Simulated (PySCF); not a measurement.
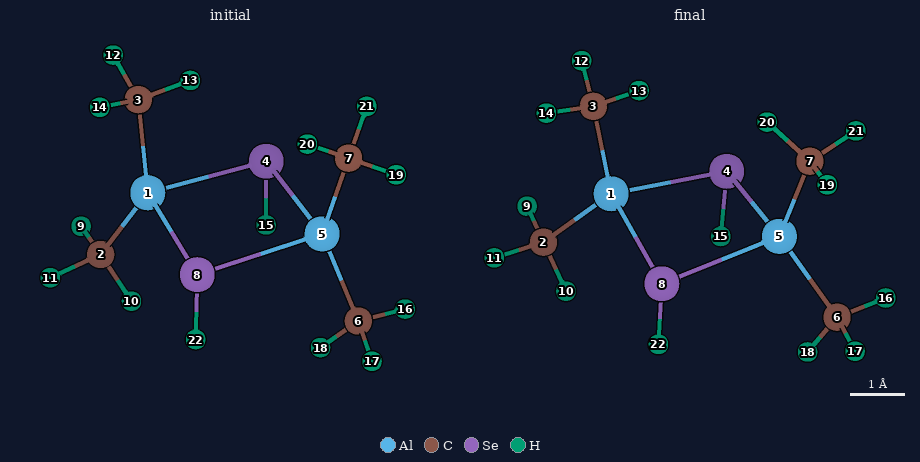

The structure of C4H14Al2Se2 before (left) and after (right) a relaxation, at one scale.

The picture is a ball-and-stick view, seen from a free direction.

The start comes from GFN2-xTB. Its atoms were then displaced at random by about 0.03 Å.

Computed with PBE0-D3(BJ)/def2-SVP geometry optimisation, gas phase (PySCF). 

**Describe what moved and what it gained.**

H21 moves most after the best rigid fit: 0.71 Å. By element the largest moves are H 0.71 Å, C 0.41 Å, Se 0.26 Å, Al 0.12 Å. Some distances before and after: Al5–Se8 2.635 → 2.528 Å, C7–H20 1.014 → 1.103 Å, C7–H21 1.159 → 1.103 Å, Se4–H15 1.522 → 1.472 Å. Bond angles that change, for instance: C2–Al1–C3 142.9° → 126.6°, C3–Al1–Se4 95.4° → 105.7°, Al1–C3–H12 117.3° → 110.6°. Among other motions, torsion angles change about Al5–C7 by about 40°. Over 17 geometry steps the energy falls by 0.693 eV.

Timing: the PBE0-D3(BJ)/def2-SVP geometry optimisation behind this (22 atoms in its input) needed 3.5 min (wall time) on 2 threads of AMD EPYC 9R45, with a peak memory of 1.5 GiB. The host was shared with other jobs.
